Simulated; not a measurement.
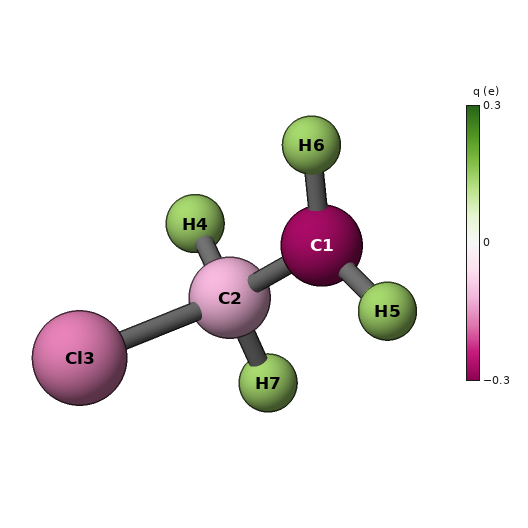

Atoms are coloured by their Mulliken charges. Charge 0, doublet. Computed geometry: PBE0-D4/def2-TZVP optimisation. No frequency run is at hand to confirm it as a minimum. Method: UKS PBE0-D4/def2-TZVP.

List the Mulliken charges.

| atom | value (e) |
| --- | --- |
| C1 | −0.27 |
| C2 | −0.12 |
| Cl3 | −0.17 |
| H4 | 0.14 |
| H5 | 0.14 |
| H6 | 0.14 |
| H7 | 0.14 |

Mulliken values depend strongly on the basis set and can even reverse the polarity of a bond.

The PBE0-D4/def2-TZVP run behind this (7 atoms in its input) took 18 s of wall time on 2 threads of Arm Neoverse V1. The host was shared, and the program was a development build.
